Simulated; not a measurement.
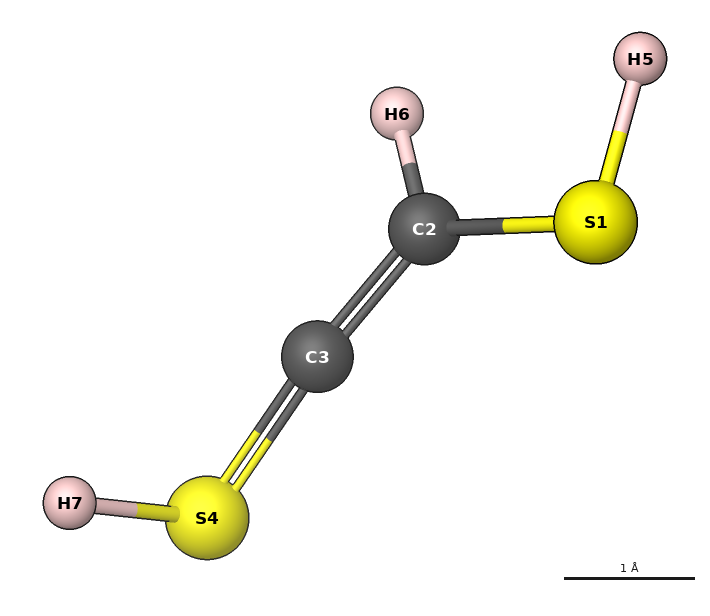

The atoms are numbered. Charge +1, singlet. The geometry was computed by an optimisation with PBE0-D4/def2-TZVP. No frequency run is at hand to confirm it as a minimum.

Give the bond lengths.

```tsv
bond	length (Å)	order
S1–C2	1.718	single
S1–H5	1.344	single
C2–C3	1.303	double
C2–H6	1.094	single
C3–S4	1.578	double
S4–H7	1.365	single
```

Run time: the PBE0-D4/def2-TZVP relaxation behind this (7 atoms in its input) took 40 s on 2 threads of Arm Neoverse V2. The host was shared with other jobs. The program was a development build.
